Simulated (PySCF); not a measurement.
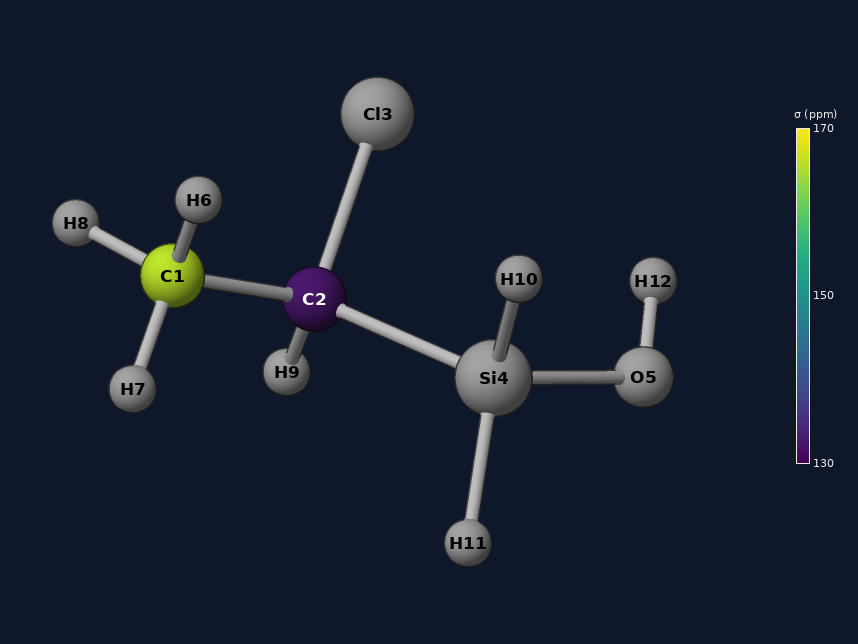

Atoms are coloured by their isotropic NMR shieldings (C only, the others grey). The computed structure is the end point of a PBE0-D3(BJ)/def2-SVP optimisation. No frequency run is at hand to confirm it as a minimum. Level of theory: GIAO PBE0/pcSseg-1 NMR shielding, non-relativistic, IEF-PCM chloroform (PySCF 2.14.0).

Give the isotropic NMR shieldings of the C atoms atom by atom.

```tsv
atom	σ (ppm)
C1	165.7
C2	132.6
```

The PBE0/pcSseg-1 NMR shielding run behind this (12 atoms in its input) needed 26 s on one thread (processor not recorded).
